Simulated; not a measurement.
# Bands of alpha-Ga₂Se₃ ferroelectric layer monolayer along high-symmetry lines

Alpha-Ga₂Se₃ ferroelectric layer monolayer; a = 3.791 Å in the plane. The plot shows bands taken from a PBE calculation by the program (a plane-wave cutoff of 420 eV and 12 × 12 × 1 k-points). Zero is the top of the valence band.

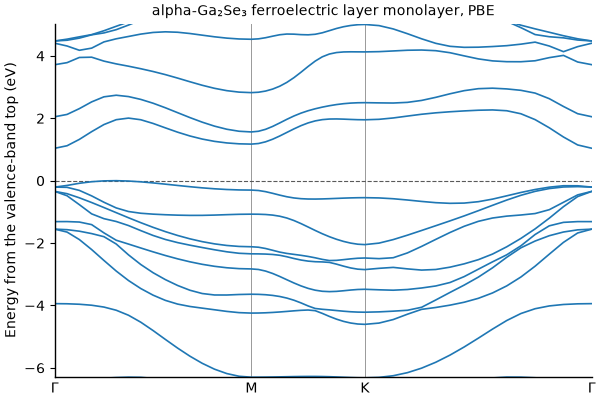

Along this path the valence-band top lies between Γ and M (about 31 % of the way from Γ) and the conduction-band bottom at Γ. That makes an indirect gap of 1.04 eV. Vertical transitions start at 1.24 eV, at Γ. Gaps from PBE tend to fall short of measured ones, often by a third or more. Spin–orbit coupling isn't included.

Measured cost: 28 s on 4 threads of AMD EPYC 7R13 (Zen 3), shared host (SCF, bands and DOS, PBE-D3(BJ), Ga2Se3, 5 atoms, k-mesh 12×12×1, cutoff 420 eV).
